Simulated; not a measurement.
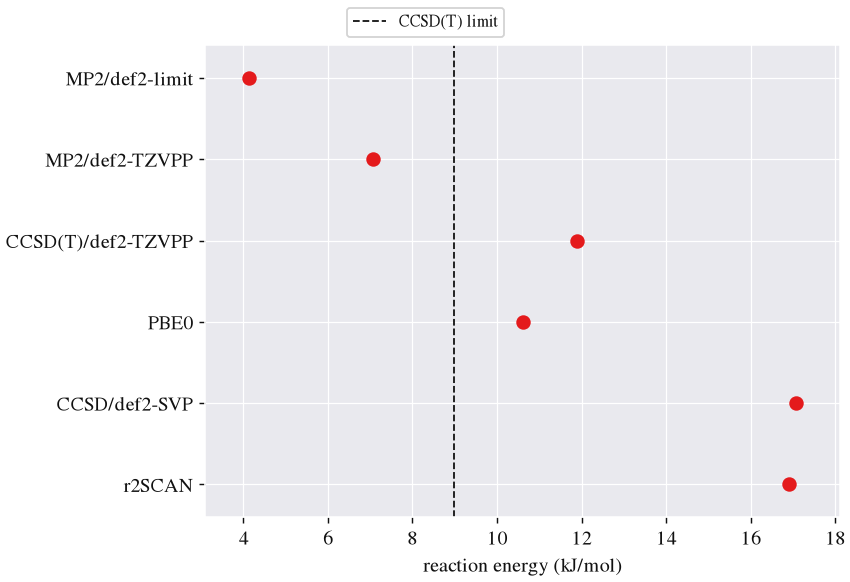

Electronic reaction energy of BH₂SeF (FB[SeH]) + NH₃ (N) → BNH₄Se (NB[SeH]) + HF (F) (SMILES in brackets) at several levels (functionals in def2-TZVPP unless a basis is named), isolated molecules at PBE0-D4 triple-zeta geometries, minima by their frequencies, no zero-point or thermal terms. The line is frozen-core CCSD(T) at the basis limit (MP2 extrapolated from triple and quadruple zeta, plus CCSD(T) less MP2 in a smaller set). The distance of MP2/def2-TZVPP, CCSD(T)/def2-TZVPP and CCSD/def2-SVP to the limit includes basis error.

### What range do the values span, the line included?

From 4.1 kJ/mol (MP2/def2-limit) to 17.1 kJ/mol (CCSD/def2-SVP).

### Which level comes closest to the line (CCSD(T) limit), and which misses most?

Closest PBE0 (10.6 kJ/mol), against 9.0 kJ/mol; farthest CCSD/def2-SVP (17.1 kJ/mol).

Caveats: no scalar relativity up to krypton; outer-core shells are correlated without core-valence functions, which makes the correlated values less sure.
